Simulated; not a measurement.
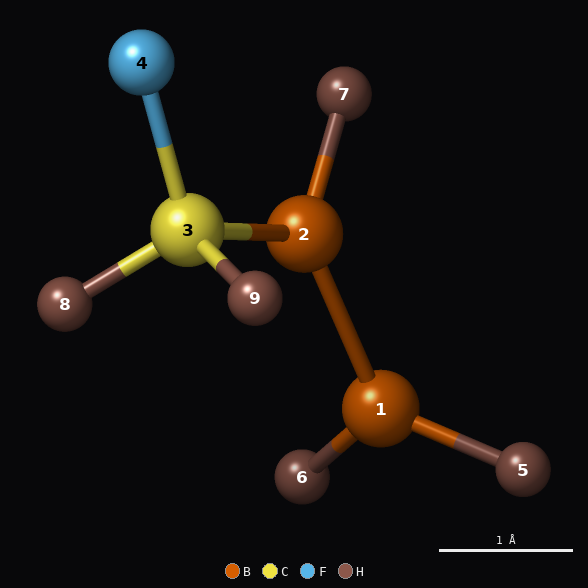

The atoms are numbered. Computed geometry: PBE0-D4/def2-TZVP optimisation. No frequency run is at hand to confirm it as a minimum.

Estimate the angles B2–B1–H5, B1–B2–C3, B1–B2–H7, C3–B2–H7, B2–C3–F4, B2–C3–H8, F4–C3–H8.

| angle | degrees |
| --- | --- |
| B2–B1–H5 | 121.9 |
| B1–B2–C3 | 127.3 |
| B1–B2–H7 | 115.5 |
| C3–B2–H7 | 117.2 |
| B2–C3–F4 | 115.1 |
| B2–C3–H8 | 110.0 |
| F4–C3–H8 | 107.8 |

Time and hardware: the PBE0-D4/def2-TZVP run behind this (9 atoms in its input) took 28 s on 2 threads of Arm Neoverse V2. The host was shared, and the program was a development build.
